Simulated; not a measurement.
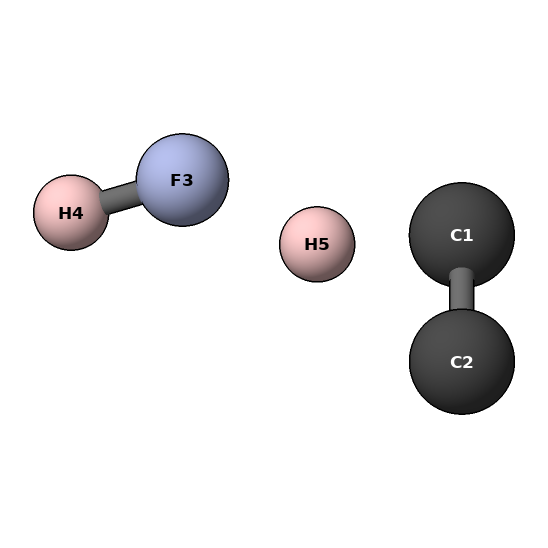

The questions are on Mulliken charges. Charge +1, singlet. The geometry was computed by an optimisation with PBE-D4/def2-SVP. No frequency run is at hand to confirm it as a minimum. Method: RKS PBE-D4/def2-SVP.

List the Mulliken charges.

```tsv
atom	value (e)
C1	0.24
C2	0.23
F3	−0.08
H4	0.33
H5	0.28
```

Mulliken values depend strongly on the basis set and can even reverse the polarity of a bond.

The run behind this (5 atoms in its input) took 17 s of wall time on 2 threads of Arm Neoverse V1. The host was shared with other jobs. The program was a development build.
